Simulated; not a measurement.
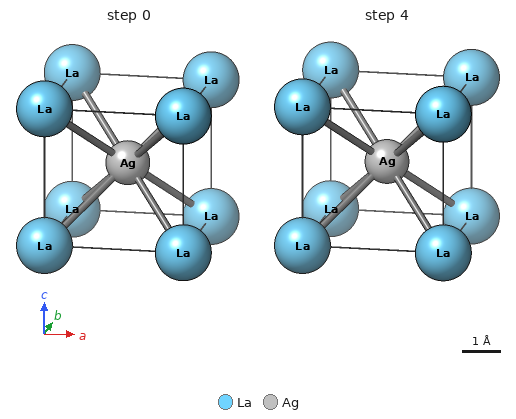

The structure of crystalline LaAg (a generated structure, set up in Pm-3m) before (left) and after (right) a relaxation, at one scale.

The picture is a ball-and-stick view of the cell of the calculation, seen slightly off an axis.

Method: DFT PBE, scalar-relativistic, plane waves, PAW. Set-up: plane-wave cutoff 420 eV; k-point mesh 8 × 8 × 8; occupations gaussian; smearing width 0.05 eV; no spin polarisation; cell and atoms relaxed; force threshold 0.005 eV/Å; at most 80 steps.

What changed between the two?

Over 3 accepted moves (4 points after the start) the energy falls by 8.8 meV per atom. All forces vanish by symmetry, so only the cell relaxes. The pressure goes from 2.45 to −0.01 GPa. The SCF was repeated once at an unchanged geometry on a basis and grid sized afresh for the cell, which shifted the energy by 0.2 meV per atom at most. The atoms keep their places relative to the cell (all moves are under 0.005 Å). The volume changes by +4.4 %, with a = b = c 3.772 → 3.828 Å (+1.5 %). Near-neighbour distances that change, for instance: Ag–La 3.267 → 3.315 Å. The space group stays Pm-3m (No. 221). The run took 2.2 s on 8 threads of Arm Neoverse V2, with other jobs on the host, peak memory 0.43 GiB.
